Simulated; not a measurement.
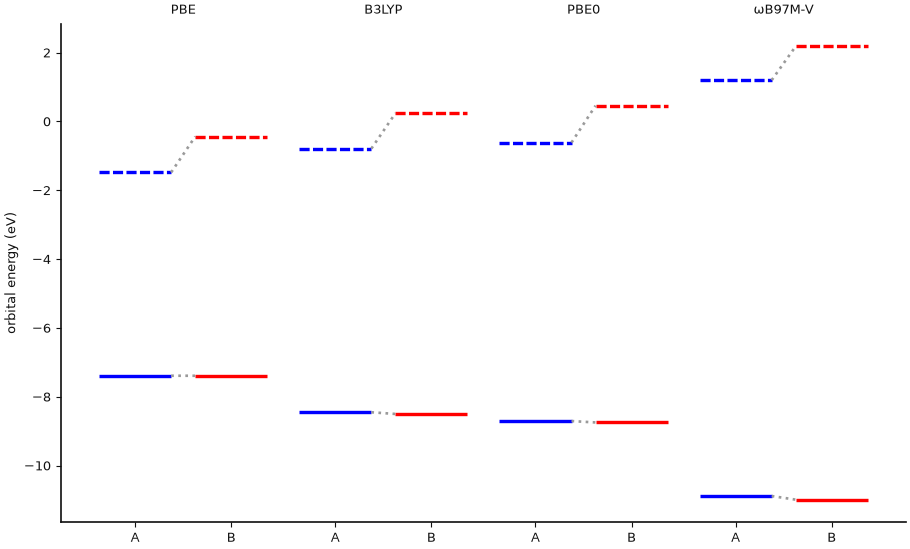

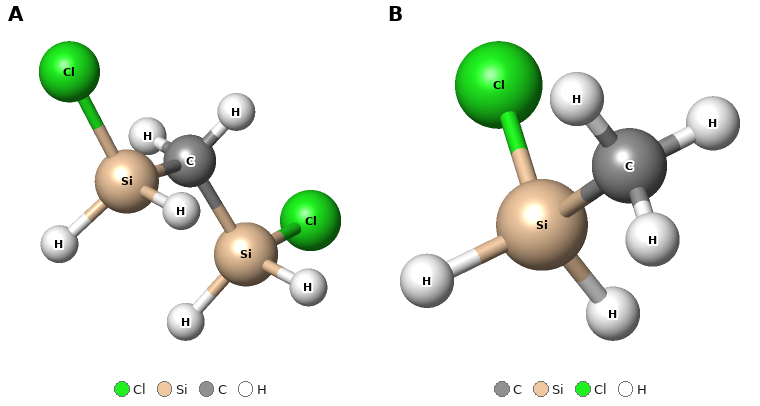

One change: A, CH₆Cl₂Si₂ (SMILES Cl[SiH2]C[SiH2]Cl), becomes B, CH₅ClSi (SMILES C[SiH2]Cl). SiH₂Cl (bound through Si) on C is replaced by H. HOMO (solid) and LUMO (dashed) computed in def2-TZVPP at PBE0-D4/def2-TZVP geometries, both minima by their frequencies, gas phase. Empty levels above zero depend strongly on the basis.

### What does the change do to HOMO and LUMO?

PBE: the HOMO hardly moves, the LUMO rises by 1.04 eV, and the separation goes from 5.91 to 6.95 eV. B3LYP: the HOMO falls by 0.05 eV, the LUMO rises by 1.03 eV, and the separation goes from 7.66 to 8.74 eV. PBE0: the HOMO falls by 0.04 eV, the LUMO rises by 1.07 eV, and the separation goes from 8.09 to 9.21 eV. ωB97M-V: the HOMO falls by 0.10 eV, the LUMO rises by 0.98 eV, and the separation goes from 12.08 to 13.17 eV.

### Do the functionals agree on the effect?

They agree on the direction for both levels; the HOMO shift lies between −0.10 and 0.00 eV and the LUMO shift between 0.98 and 1.07 eV, while the separations themselves differ by up to 6.2 eV between functionals.

Caveats: one conformer of each flexible molecule.
